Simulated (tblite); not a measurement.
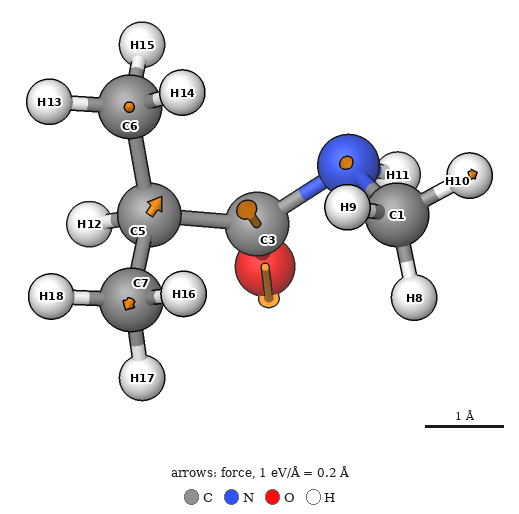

Starting geometry of C₅H₁₁NO (charge −1, multiplicity 2) with the computed forces as orange arrows. A ball-and-stick model, seen at a tilt.

Level of theory: GFN2-xTB geometry optimisation, gas phase (tblite 0.8.0). 

> What follows when this structure is relaxed?

It isn't relaxed: the largest force vector, on the O atom, is 5.68 eV/Å. The final displacements have little in common with the starting forces (cosine between the two patterns 0.03). After 101 geometry steps the energy has fallen by 0.428 eV. An H atom moves most after the best rigid fit: 0.42 Å. Largest moves by element: H 0.42 Å, O 0.39 Å, N 0.19 Å, C 0.16 Å. Near-neighbour distances that change, for instance: C–O 1.235 → 1.305 Å, C–C 1.525 → 1.553 Å, C–H 1.083 → 1.099 Å, C–C 1.542 → 1.528 Å. Bond angles that change, for instance: N–C–C 124.8° → 114.6°, N–C–O 115.0° → 119.6°, C–N–C 110.5° → 115.0°. Cost: 0.54 s on 1 thread of Arm Neoverse V1, on a shared host.
